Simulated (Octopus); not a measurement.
# A workflow on SiH3Se (SMILES [SiH2][SeH])

We compute energy and forces (doublet SiH3Se, UPZ81 LDA), then energy and forces (singlet SiH3Se+, PZ81 LDA), then energy and gradient (doublet SiH3Se, UPZ81 LDA), then energy and gradient (singlet SiH3Se+, PZ81 LDA), then energy and gradient (doublet SiH3Se, UPZ81 LDA), then energy and forces (singlet SiH3Se+, PZ81 LDA) of H3SeSi. The setting varied is the box margin. 

The results are computed with Octopus 16.4.

6 further runs of the same task are left out: 6 set aside as unsound or not needed.

### 1 Starting point

The species is SiH3Se (5 atoms), meant as a doublet with charge 0. As SMILES, `[SiH2][SeH]`. The shape is that of a PBE0-D4/def2-TZVP optimisation. This is one conformer, not always the lowest.

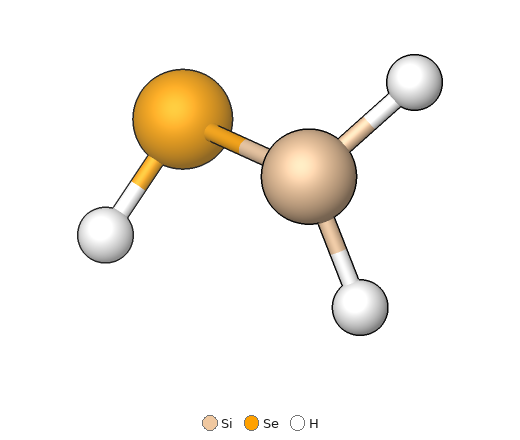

The structure, seen from a chosen angle (silicon light orange, selenium orange, hydrogen white).

### 2 Energy and gradient at UPZ81 LDA (scalar, in the pseudopotentials, pseudodojo_pbe potentials, box margin 3.5 angstrom, extra states 0, grid spacing 0.19 angstrom, mix field default) (run 1)

Command:

```
$ OMP_NUM_THREADS=1 octopus > gs.log
```

Standard output:

```text
Version                : 16.4
[... 72 lines left out ...]
** Warning:
[... 95 lines left out ...]
Converged eigenvectors: 0
[... 6 lines left out ...]
  [output of 6 eigenvalues skipped: maximum error = 5.8E-02]
[... 19 lines left out ...]
#  State  Spin  Eigenvalue [eV]  Occupation    Error
[... 5 lines left out ...]
  [output of 6 eigenvalues skipped: maximum error = 2.1E-02]
[... 55 lines left out ...]
Converged eigenvectors: 0
#  State  Spin  Eigenvalue [eV]  Occupation    Error
[... 5 lines left out ...]
  [output of 6 eigenvalues skipped: maximum error = 1.7E-06]
[... 19 lines left out ...]
#  State  Spin  Eigenvalue [eV]  Occupation    Error
[... 5 lines left out ...]
  [output of 6 eigenvalues skipped: maximum error = 1.5E-06]
[... 15 lines left out ...]
Info: SCF converged in   16 iterations
[... 1 line left out ...]
**   Some of the states are not fully converged!
[... 1 line left out ...]
Octopus emitted 3 warnings.
```

Wall time 16 s (1 thread of Arm Neoverse V2, shared host); peak memory 0.097 GiB.

### 3 The singlet cation: energy and forces at PZ81 LDA (scalar, in the pseudopotentials, pseudodojo_pbe potentials, box margin 3.49998 angstrom, extra states 0, grid spacing 0.189975 angstrom, mix field default) (run 2)

Command:

```
$ OMP_NUM_THREADS=1 octopus > gs.log
```

Standard output:

```text
Version                : 16.4
[... 72 lines left out ...]
** Warning:
[... 85 lines left out ...]
Converged eigenvectors: 0
#  State  Eigenvalue [eV]  Occupation    Error
[... 9 lines left out ...]
Converged eigenvectors: 0
#  State  Eigenvalue [eV]  Occupation    Error
[... 64 lines left out ...]
Converged eigenvectors: 2
#  State  Eigenvalue [eV]  Occupation    Error
[... 9 lines left out ...]
Converged eigenvectors: 4
#  State  Eigenvalue [eV]  Occupation    Error
[... 6 lines left out ...]
Info: SCF converged in   22 iterations
[... 1 line left out ...]
**   Some of the states are not fully converged!
[... 1 line left out ...]
Octopus emitted 3 warnings.
```

It took 12 s on 1 thread of Arm Neoverse V2, shared host; peak memory 0.078 GiB.

Runs 3 to 5 aren't shown in full; the table further down has their settings and results.

### 4 The singlet cation: energy and forces at PZ81 LDA (scalar, in the pseudopotentials, pseudodojo_pbe potentials, box margin 5 angstrom, extra states 0, grid spacing 0.19 angstrom, mix field default) (run 6)

Command:

```
$ OMP_NUM_THREADS=1 octopus > gs.log
```

Standard output:

```text
Version                : 16.4
[... 72 lines left out ...]
** Warning:
[... 85 lines left out ...]
Converged eigenvectors: 0
#  State  Eigenvalue [eV]  Occupation    Error
[... 9 lines left out ...]
Converged eigenvectors: 0
#  State  Eigenvalue [eV]  Occupation    Error
[... 70 lines left out ...]
Converged eigenvectors: 3
#  State  Eigenvalue [eV]  Occupation    Error
[... 9 lines left out ...]
Converged eigenvectors: 3
#  State  Eigenvalue [eV]  Occupation    Error
[... 6 lines left out ...]
Info: SCF converged in   24 iterations
[... 1 line left out ...]
**   Some of the states are not fully converged!
[... 1 line left out ...]
Octopus emitted 3 warnings.
```

Wall time 31 s (1 thread of Arm Neoverse V2, shared host); peak memory 0.14 GiB.

### 5 The series

```
run                                                                                                                                                                  level  box margin  grid spacing  partner  energy (Eh)  HOMO energy (eV)  wall time
  1         UPZ81 LDA (scalar, in the pseudopotentials, pseudodojo_pbe potentials, box margin 3.5 angstrom, extra states 0, grid spacing 0.19 angstrom, mix field default)         3.5          0.19     base  -127.234327             -4.73       16 s
  2  PZ81 LDA (scalar, in the pseudopotentials, pseudodojo_pbe potentials, box margin 3.49998 angstrom, extra states 0, grid spacing 0.189975 angstrom, mix field default)     3.49998      0.189975   cation  -126.945386            -12.94       12 s
  3       UPZ81 LDA (scalar, in the pseudopotentials, pseudodojo_pbe potentials, box margin 4 angstrom, extra states 0, grid spacing 0.189975 angstrom, mix field default)           4      0.189975     base  -127.237289             -4.83       21 s
  4            PZ81 LDA (scalar, in the pseudopotentials, pseudodojo_pbe potentials, box margin 4 angstrom, extra states 0, grid spacing 0.19 angstrom, mix field default)           4          0.19   cation  -126.947121            -12.98       17 s
  5           UPZ81 LDA (scalar, in the pseudopotentials, pseudodojo_pbe potentials, box margin 5 angstrom, extra states 0, grid spacing 0.19 angstrom, mix field default)           5          0.19     base  -127.239027             -4.88       39 s
  6            PZ81 LDA (scalar, in the pseudopotentials, pseudodojo_pbe potentials, box margin 5 angstrom, extra states 0, grid spacing 0.19 angstrom, mix field default)           5          0.19   cation  -126.947368            -12.99       31 s
```

### 6 Summary of results

```
                                          quantity          value
               singlet cation, run 6: total energy  -126.94737 Eh
                singlet cation, run 6: HOMO energy      -12.99 eV
vertical ionisation energy (to the singlet cation)       7.936 eV
```

In words: The vertical ionisation energy comes to 7.94 eV (183 kcal/mol). Only the singlet of the ionised species was computed; a triplet could lie lower. All runs together took 2.2 min, the longest 39 s.
